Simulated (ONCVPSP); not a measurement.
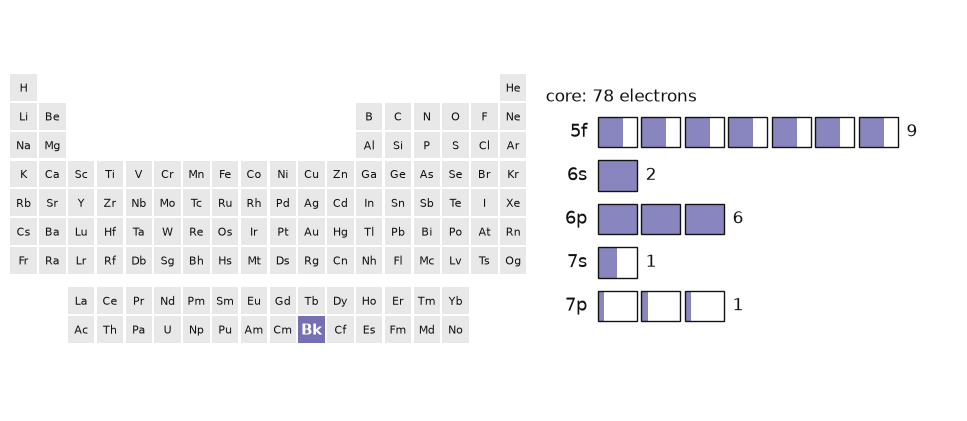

*Left, the place of berkelium in the periodic table; right, the valence shells of the reference configuration: a box for each of the 2l + 1 orbitals, shaded by the share of the shell that is filled, with the electron count at the right.*

## Bk: pseudopotential generation (part 1 of 2)

Berkelium (Bk, Z = 97), core [Xe] 4f14 5d10, reference valence 5f9 6s2 6p6 7s1 7p1, valence charge 19. Computed at this level: ONCV potential, PBE, scalar-relativistic, made with ONCVPSP 4.0.1.

## Key numbers

- outcome: generated, with a spurious state above the valence levels
- cutoffs needed: 60 Ha and 68 Ha (the cutoffs at which the residual kinetic energy of the hardest occupied pseudo-wave falls to 1 and 0.1 mHa per electron)
- ghost test: no bound ghost flagged; GHOST(+) flagged for s at 59.4 eV, p at 75.5 eV
- largest excitation error: -83 meV (all-electron minus pseudo) for 5f9 6s2 6p6 7s0 7p0, out of 4 test configurations
- rms error of d²Exc/dni dnj: 3.96 mHa without and 4.89 mHa with the model core
- clearest signs, in the scattering phases, of states that the all-electron atom lacks: p near 2.8 Ha
- range over which the phases arctan(r R′/R) at the test radius agree within 0.05 rad (a looser test near the poles than one of phase shifts): s: over the whole range computed; p: up to about 2.4 Ha; d: up to about 1.4 Ha; f: over the whole range computed
- hardware: 1 CPU thread, shared host
- wall time: 7.2 s

## Notes

The scattering phases show a p state near 2.8 Ha, 2.8 Ha above the channel's reference energy, that the all-electron atom lacks; it spoils states at that energy. Warnings of the program, in the generation or the tests: wellstate: moderately localized bound state found for n= 6 l= 2.

## Input
```
# ATOM AND REFERENCE CONFIGURATION
# atsym  z   nc   nv     iexc    psfile
  Bk 97.00   13    5        4      upf
#
#   n    l    f
    1    0    2.00
    2    0    2.00
    2    1    6.00
    3    0    2.00
    3    1    6.00
    3    2   10.00
    4    0    2.00
    4    1    6.00
    4    2   10.00
    4    3   14.00
    5    0    2.00
    5    1    6.00
    5    2   10.00
    5    3    9.00
    6    0    2.00
    6    1    6.00
    7    0    1.00
    7    1    1.00
#
# PSEUDOPOTENTIAL AND OPTIMIZATION
# lmax
    3
#
#   l,   rc,      ep,       ncon, nbas, qcut
    0    2.55    0.00    3    7    4.90
    1    2.80    0.00    4    7    6.30
    2    2.15    0.06    3    8    4.00
    3    1.45    0.00    4    9   13.10
#
# LOCAL POTENTIAL
# lloc, lpopt,  rc(5),   dvloc0
    4    5    1.40    0.00
#
# VANDERBILT-KLEINMAN-BYLANDER PROJECTORs
# l, nproj, debl
    0    3    2.60
    1    2    0.50
    2    1    2.00
    3    2    2.50
#
# MODEL CORE CHARGE
# icmod, fcfact, rcfact
    3    5.75    2.06
#
# LOG DERIVATIVE ANALYSIS
# epsh1, epsh2, depsh
   -4.00    5.00    0.02
#
# OUTPUT GRID
# rlmax, drl
    6.00    0.01
#
# TEST CONFIGURATIONS
# ncnf
    4
# nvcnf
#   n    l    f
    5
    5    3    9.00
    6    0    2.00
    6    1    6.00
    7    0    2.00
    7    1    0.00
#
    5
    5    3    9.00
    6    0    2.00
    6    1    6.00
    7    0    1.00
    7    1    0.00
#
    5
    5    3    9.00
    6    0    2.00
    6    1    6.00
    7    0    0.00
    7    1    0.00
#
    6
    5    3    9.00
    6    0    2.00
    6    1    6.00
    7    0    0.00
    7    1    0.00
    6    2    1.00
#
```

Command:
```bash
oncvpsp.x < Bk.dat > Bk.out
```

## Log (extracts)
```
ONCVPSP  (Optimized Norm-Conservinng Vanderbilt PSeudopotential)
scalar-relativistic version 4.0.1

#   n    l    f        energy (Ha)
    1    0    2.00    -4.8646496E+03
    2    0    2.00    -9.2847287E+02
    2    1    6.00    -7.5485419E+02
    3    0    2.00    -2.3837771E+02
    3    1    6.00    -1.9083401E+02
    3    2   10.00    -1.5321726E+02
    4    0    2.00    -6.2614064E+01
    4    1    6.00    -4.7136288E+01
    4    2   10.00    -3.2820661E+01
    4    3   14.00    -1.8069421E+01
    5    0    2.00    -1.4237132E+01
    5    1    6.00    -9.3365090E+00
    5    2   10.00    -4.5240104E+00
    5    3    9.00    -1.9530666E-01
    6    0    2.00    -2.0666936E+00
    6    1    6.00    -9.3730870E-01
    7    0    1.00    -1.8363606E-01
    7    1    1.00    -6.0956588E-02

Reference configufation results
  iterations    37
  all-electron total energy (Ha)   -3.20773292D+04

Begin loop to  construct optimized pseudo wave functions
and semi-local pseudopoentials for all angular momenta

   Wellstate for l =  0  n =  9
     eigenvalue =   2.4164
     asymptotic potential =   2.9164
     half-point radius =  4.3027

Calculating optimized projector #   1

 for l=   0

    Fraction of norm inside rc  0.989567
    Optimizing pswf for qcut=   4.91 a_B^-1,  ecut=  12.04 Ha
    Residual kinetic energy error=  4.91D-07 Ha

    Energy error per electron        Cutoff
         Ha          eV             Ha
         0.01000     0.27211        2.96
         0.00100     0.02721        4.38
         0.00010     0.00272        8.30
         0.00001     0.00027       10.08

Calculating optimized projector #   2

 for l=   0

    Fraction of norm inside rc  0.143706
    Optimizing pswf for qcut=   4.91 a_B^-1,  ecut=  12.04 Ha
    Residual kinetic energy error=  1.85D-06 Ha

    Energy error per electron        Cutoff
         Ha          eV             Ha
         0.01000     0.27211        2.48
         0.00100     0.02721        6.33
         0.00010     0.00272        8.94
         0.00001     0.00027       10.94

Calculating optimized projector #   3

 for l=   0

    Fraction of norm inside rc  0.146600
    Optimizing pswf for qcut=   4.91 a_B^-1,  ecut=  12.04 Ha
    Residual kinetic energy error=  1.38D-04 Ha

    Energy error per electron        Cutoff
         Ha          eV             Ha
         0.01000     0.27211        7.35
         0.00100     0.02721        9.69
         0.00010     0.00272       13.17
         0.00001     0.00027       35.00

Calculating optimized projector #   1

 for l=   1

    Fraction of norm inside rc  0.956672
    Optimizing pswf for qcut=   6.29 a_B^-1,  ecut=  19.80 Ha
    Residual kinetic energy error=  7.98D-09 Ha

    Energy error per electron        Cutoff
         Ha          eV             Ha
         0.01000     0.27211        4.39
         0.00100     0.02721        5.95
         0.00010     0.00272       11.62
         0.00001     0.00027       14.31

Calculating optimized projector #   2

 for l=   1

    Fraction of norm inside rc  0.037612
    Optimizing pswf for qcut=   6.29 a_B^-1,  ecut=  19.80 Ha
    Residual kinetic energy error=  1.43D-09 Ha

    Energy error per electron        Cutoff
         Ha          eV             Ha
         0.01000     0.27211        2.77
         0.00100     0.02721        4.36
         0.00010     0.00272        8.79
         0.00001     0.00027       12.92

WARNING wellstate: moderately localized bound state found for n= 6 l=  2
WARNING scattering state with energy  0.05000000
WARNING will be used for the first projector

   Wellstate for l =  2  n =  7
     eigenvalue =   0.0500
     asymptotic potential =   0.5500
     half-point radius = 21.4121

Calculating optimized projector #   1

 for l=   2

    Fraction of norm inside rc  0.053755
    Optimizing pswf for qcut=   4.00 a_B^-1,  ecut=   7.99 Ha
    Residual kinetic energy error=  5.42D-06 Ha

    Energy error per electron        Cutoff
         Ha          eV             Ha
         0.01000     0.27211        2.87
         0.00100     0.02721        4.61
         0.00010     0.00272        6.15
         0.00001     0.00027        7.58

   Wellstate for l =  3  n =  7
     eigenvalue =   2.3047
     asymptotic potential =   2.8047
     half-point radius =  3.6493

Calculating optimized projector #   1

 for l=   3

    Fraction of norm inside rc  0.724578
    Optimizing pswf for qcut=  13.10 a_B^-1,  ecut=  85.83 Ha
    Residual kinetic energy error=  1.61D-07 Ha

    Energy error per electron        Cutoff
         Ha          eV             Ha
         0.01000     0.27211       50.53
         0.00100     0.02721       60.35
         0.00010     0.00272       68.42
         0.00001     0.00027       74.65

Calculating optimized projector #   2

 for l=   3

    Fraction of norm inside rc  0.066175
    Optimizing pswf for qcut=  13.10 a_B^-1,  ecut=  85.83 Ha
    Residual kinetic energy error=  9.04D-08 Ha

    Energy error per electron        Cutoff
         Ha          eV             Ha
         0.01000     0.27211       46.03
         0.00100     0.02721       57.78
         0.00010     0.00272       67.42
         0.00001     0.00027       74.52

Construct Vanderbilt / Kleinmman-Bylander projectors

B matrix Hermiticity error, ll=   0
   1   2    2.0681E-04
   1   3    6.2227E-04
   2   3   -1.3975E-04

  Orthonormal projector coefficients  1.1301E+01  2.7470E+00  3.1715E-01

B matrix Hermiticity error, ll=   1
   1   2    4.4545E-05

  Orthonormal projector coefficients  6.9719E+00  7.0292E-01

B matrix Hermiticity error, ll=   3
   1   2   -4.5312E-04

  Orthonormal projector coefficients -8.7104E+00 -2.1514E+00

Model core correction analysis
  based on d2Exc/dn_idn_j

d2excae - all-electron derivatives

   -1.494990D-02   -1.475113D-02   -1.119409D-02   -2.363042D-03
   -6.612822D-04
   -1.475099D-02   -2.167006D-02   -1.701790D-02   -1.422516D-03
   -5.981024D-04
   -1.119390D-02   -1.701783D-02   -1.958636D-02   -3.817156D-03
   -7.562932D-04
   -2.362666D-03   -1.422092D-03   -3.815815D-03   -2.660815D-02
   -1.698788D-02
   -6.608389D-04   -5.980600D-04   -7.556747D-04   -1.696808D-02
   -2.639013D-02

d2excps - pseudofunction derivatives with no core correction

   -2.611369D-02   -2.353435D-02   -1.564685D-02   -2.922912D-03
   -8.838360D-04
   -2.353318D-02   -3.010036D-02   -1.688359D-02   -2.361543D-03
   -6.217999D-04
   -1.564679D-02   -1.688347D-02   -1.952306D-02   -3.921718D-03
   -7.713483D-04
   -2.922553D-03   -2.360713D-03   -3.920368D-03   -2.673422D-02
   -1.699692D-02
   -8.834017D-04   -6.217548D-04   -7.707302D-04   -1.697712D-02
   -2.639197D-02

rms 2nd derivative error    3.960785E-03

rmatch, rhocmatch    0.9979   13.1035

Teter function model core charge with specified parameters

d2excps - pseudofunction derivatives with core correction

   -1.066202D-02   -9.626082D-03   -6.704561D-03   -1.697597D-03
   -4.921836D-04
   -9.626085D-03   -9.843170D-03   -6.941634D-03   -9.722845D-04
   -2.614738D-04
   -6.704558D-03   -6.941628D-03   -8.498782D-03   -2.525349D-03
   -4.209677D-04
   -1.697267D-03   -9.721292D-04   -2.524482D-03   -2.280310D-02
   -1.629923D-02
   -4.917318D-04   -2.614208D-04   -4.203221D-04   -1.628162D-02
   -2.622001D-02

rms 2nd derivative error    4.889524E-03

Pseudoatom total energy -113.808137

Diagnostic tests using Vanderbilt-Kleinman-Bylander pseudopotentials
  1 or more projectors used as specified by nproj input data

   l    rcore       rmatch      e in        delta e   norm test  slope test

   0   2.5525368   2.6300373  -2.0666936   0.0000019   1.0002050   1.0001894
   0   2.5525368   2.6300373  -0.1836361   0.0000038   1.0000366   0.9999810
   0   2.5525368   2.6300373   2.4163639   0.0000170   0.9999788   0.9999788

   1   2.8089221   2.8942071  -0.9373087   0.0000002   1.0001058   1.0001039
   1   2.8089221   2.8942071  -0.0609566   0.0000005   1.0000165   1.0000140

   2   2.1588802   2.2244285   0.0500000   0.0000551   1.0000002   1.0000002

   3   1.4546611   1.4988277  -0.1953067   0.0000017   1.0002216   1.0002058
   3   1.4546611   1.4988277   2.3046933   0.0000461   1.0005214   1.0005214

 Testing for bound ghosts
   n   l    E NL Schr. Eq   E Basis Diag.   E Cutoff

   1   0       -2.066692       -2.066692     40.84
   2   0       -0.183632       -0.175436     40.84

   2   1       -0.937309       -0.937302     28.48
   3   1       -0.060956       -0.032428     28.48

   3   2       -0.078041       -0.060128     55.17

   4   3       -0.195305       -0.192242    233.30

 Testing for highly-localized positive-energy ghosts
       l    <radius>/rc     E Basis Diag.   E Cutoff

       0        0.176336        2.184596     40.84  WARNING - GHOST(+)

       1        0.679843        2.776104     28.48  WARNING - GHOST(+)

Test configuration 0

   n   l     f        eae           eps        diff
   1   0  2.0000-4864.64955423
   2   0  2.0000 -928.47287447
   2   1  6.0000 -754.85419232
   3   0  2.0000 -238.37770514
   3   1  6.0000 -190.83401353
   3   2 10.0000 -153.21725753
   4   0  2.0000  -62.61406368
   4   1  6.0000  -47.13628774
   4   2 10.0000  -32.82066095
   4   3 14.0000  -18.06942148
   5   0  2.0000  -14.23713167
   5   1  6.0000   -9.33650899
   5   2 10.0000   -4.52401036
   5   3  9.0000   -0.19530666   -0.19530500    1.66D-06
   6   0  2.0000   -2.06669360   -2.06669167    1.93D-06
   6   1  6.0000   -0.93730870   -0.93730852    1.88D-07
   7   0  1.0000   -0.18363606   -0.18363225    3.80D-06
   7   1  1.0000   -0.06095659   -0.06095606    5.23D-07

    Total energies and differences
      AE_ref= -3.20773292D+04  AE_tst= -3.20773292D+04  dif=  0.00D+00
      PS_ref= -1.13808137D+02  PS_tst= -1.13808137D+02  dif=  5.40D-13
      PSP excitation error= -5.40D-13

Test configuration 1

   n   l     f        eae           eps        diff
   1   0  2.0000-4864.58584442
   2   0  2.0000 -928.40977133
   2   1  6.0000 -754.79109280
   3   0  2.0000 -238.31510561
   3   1  6.0000 -190.77141757
   3   2 10.0000 -153.15464491
   4   0  2.0000  -62.55132195
   4   1  6.0000  -47.07353078
   4   2 10.0000  -32.75790856
   4   3 14.0000  -18.00672902
   5   0  2.0000  -14.17424975
   5   1  6.0000   -9.27347793
   5   2 10.0000   -4.46069164
   5   3  9.0000   -0.13144074   -0.13115490    2.86D-04
   6   0  2.0000   -2.00122181   -2.00158901   -3.67D-04
   6   1  6.0000   -0.87225414   -0.87278013   -5.26D-04
   7   0  2.0000   -0.14471630   -0.14371096    1.01D-03

    Total energies and differences
      AE_ref= -3.20773292D+04  AE_tst= -3.20774464D+04  dif= -1.17D-01
      PS_ref= -1.13808137D+02  PS_tst= -1.13924725D+02  dif= -1.17D-01
      PSP excitation error= -6.70D-04

Test configuration 2
```

(Continued in part 2.)
